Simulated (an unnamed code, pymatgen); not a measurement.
**Powder indexing, worked**

A single-phase powder gives the lines below with Cu Kα1 X-rays, λ = 1.54056 Å. It contains Sn and H.

Simulated with pymatgen: kinematic powder X-ray diffraction, neutral independent atoms without anomalous dispersion, Lorentz-polarisation factor of an unpolarised beam without monochromator; isotropic B of 0.48 Å² (Sn) and 0.8 Å² (H). The library's third form-factor coefficient of Sn was corrected from 2.118 to 2.78. Listed are all lines between 5° and 105°, the first 20.

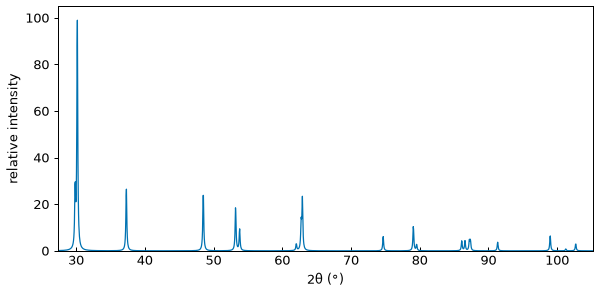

| 2θ (°) | d (Å) | I |
| --- | --- | --- |
| 29.865 | 2.9893 | 25.0 |
| 30.179 | 2.9589 | 100.0 |
| 37.314 | 2.4079 | 27.2 |
| 48.507 | 1.8752 | 25.6 |
| 53.211 | 1.7200 | 18.7 |
| 53.797 | 1.7026 | 9.2 |
| 62.043 | 1.4947 | 2.9 |
| 62.751 | 1.4795 | 10.8 |
| 62.928 | 1.4757 | 21.7 |
| 74.684 | 1.2699 | 6.2 |
| 79.075 | 1.2100 | 10.6 |
| 79.555 | 1.2039 | 2.6 |
| 86.119 | 1.1282 | 4.2 |
| 86.591 | 1.1232 | 4.2 |
| 87.220 | 1.1168 | 4.1 |
| 87.377 | 1.1152 | 4.1 |
| 91.340 | 1.0768 | 3.7 |
| 98.985 | 1.0131 | 6.6 |
| 101.254 | 0.9964 | 0.8 |
| 102.699 | 0.9863 | 3.1 |

**Task.** Index the lines, give the cell and say what the absences tell of the space group.

The lines index on tetragonal axes, where 1/d² = (h² + k²)/a² + l²/c². Least squares over the listed lines gives 1/a² = 0.086240 and 1/c² = 0.027977 Å⁻².

```
 2θ (°)  1/d² obs  hkl  1/d² calc
 29.865   0.11191  002    0.11191
 30.179   0.11422  101    0.11422
 37.314   0.17248  110    0.17248
 48.507   0.28439  112    0.28439
 53.211   0.33803  103    0.33803
 53.797   0.34496  200    0.34496
 62.043   0.44763  004    0.44763
 62.751   0.45686  202    0.45687
 62.928   0.45918  211    0.45918
 74.684   0.62011  114    0.62011
 79.075   0.68299  213    0.68299
 79.555   0.68993  220    0.68992
 86.119   0.78566  105    0.78566
 86.591   0.79259  204    0.79259
 87.220   0.80183  222    0.80183
 87.377   0.80413  301    0.80414
 91.340   0.86241  310    0.86240
 98.985   0.97431  312    0.97431
101.254   1.00716  006    1.00716
102.699   1.02795  303    1.02795
```

Cell: a = 3.4052 Å, c = 5.9786 Å; volume 69.3 Å³.

A caution: the listed lines alone also index on a primitive cell 2 times smaller. The lines that need the cell above are too weak to be listed or lie outside the range, so it follows only from the chemistry or from better data.

In the true cell: In the true structure no condition holds for general hkl: the lattice is primitive. Further conditions: hhl: l=2n (conditions on zones mark glide planes, those on rows screw axes). Absences alone leave P4_2mc, P-42c and P4_2/mmc; intensities must choose among them. The listed lines don't settle it: they also obey conditions that the true group lacks (for one, hkl: h+k+l=2n), since the lines that break them are weak, overlapped or out of range. Groups such as I4, I-4, I4/m, I422, I4mm, I-4m2, I-42m and I4/mmm, each with conditions of its own, can't be excluded from this list.

The lines alone don't give the cell's content. In the model, 2 formula units of SnH fill the cell, 17.3 Å³ a site, density 5.74 g/cm³.

The pattern was computed from this structure, SnH, P4_2/mmc (no. 131):

```
site  atom    x  y    z
  2c    Sn  1/2  0  1/2
  2e     H    0  0  1/4
```

The structure is made up (other elements in a known structure type) and was relaxed with DFT (PBE) in that symmetry; it need not be stable.

What the underlying runs cost (SnH), all on 4 threads of Intel Xeon 6975P-C (Granite Rapids), shared host:

| program | run | level | atoms | k-mesh | cutoff | wall time |
| --- | --- | --- | --- | --- | --- | --- |
| pymatgen | X-ray powder pattern | – | – | – | – | 1.2 s |
| unnamed code | cell relaxation | PBE | 4 | 8×8×5 | 420 eV | 4.5 s |

[Logs are printed without paths, hosts, clocks, repeated set-up lines and the standing remarks that a program may print on its own settings, such as how far it seeks lower states.]

[A formula made up here can match a known compound.]
